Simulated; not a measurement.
# Gate voltage at the highest density: 1T-SnS2 monolayer

A layer charged from two gates alike needs a voltage that grows with the carrier density; the slope is e over the total capacitance.

**Method.** Plane waves with PAW datasets (the program's set soft_2), PBE-D3(BJ); isolated slab, charged sheets 4 Å from the outer atoms behind model barriers, atoms held, Fermi-Dirac smearing of 0.02585 eV. The voltage is that of the gates (their mean) against the layer's Fermi level, from the uncharged case, which has a gap of 1.57 eV.

```
  run  added electrons (10¹³ per cm²)  gate voltage (V)
run 1                            1.00              1.04
run 2                            3.00              1.64
run 3                           10.00                 ?
```

**Question.** What value belongs in the row marked “?”, and how far can the other rows tell?

Two rows fix a line: slope = (1.64 − 1.04) / (3.00 − 1.00) = 0.3000, intercept 0.7400. The capacitance is 1.602/0.3000 = 5.34 µF/cm², against 4.43 µF/cm² for plates 4 Å apart in vacuum on both sides; it is the larger, as where the added charge has its centre outside the outer atoms (not examined here). The intercept is mostly the shift of the Fermi level from inside the gap to the band edge. At 10.00 it gives 0.3000 × 10.00 + 0.7400 = 3.74 V, beyond the rows fitted. Rounding of the rows alone allows about ±0.040 V there; two rows can't show whether the line holds.

The run itself gives 3.67 V: a miss of −0.07 V, or 1.9 % of the value. The capacitance rises a little towards the highest density.

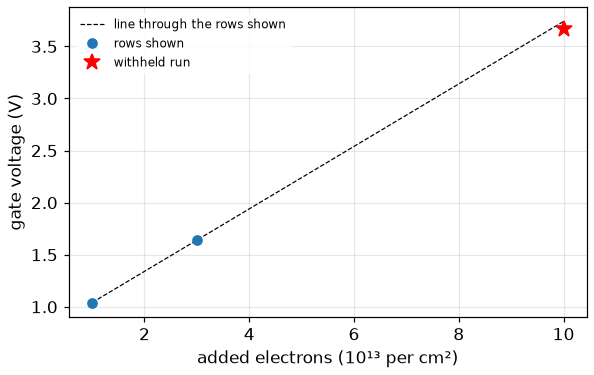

The fit and the withheld run.

Caveats: The gates are model sheets, not atoms, and low densities sample few k-points.

Measured cost of this study's runs, whether or not they are used above (PBE-D3(BJ), SnS2, 3 atoms, cutoff 420 eV), all on 4 threads of Arm Neoverse V2, shared host:

| run | charge | k-mesh | wall time |
| --- | --- | --- | --- |
| cell relaxation | 0 | 12×12×1 | 17 s |
| SCF, bands and DOS | 0 | 48×48×1 | 50 s |
| SCF and bands | -0.011638 | 48×48×1 | 55 s |
| SCF and bands | +0.011638 | 48×48×1 | 51 s |
| SCF and bands | -0.034912 | 48×48×1 | 55 s |
| SCF and bands | +0.034912 | 48×48×1 | 57 s |
| SCF, bands and DOS | -0.116372 | 48×48×1 | 62 s |
| SCF, bands and DOS | +0.116372 | 48×48×1 | 60 s |

[Logs are printed without paths, hosts, clocks, repeated set-up lines and the standing remarks that a program may print on its own settings, such as how far it seeks lower states.]
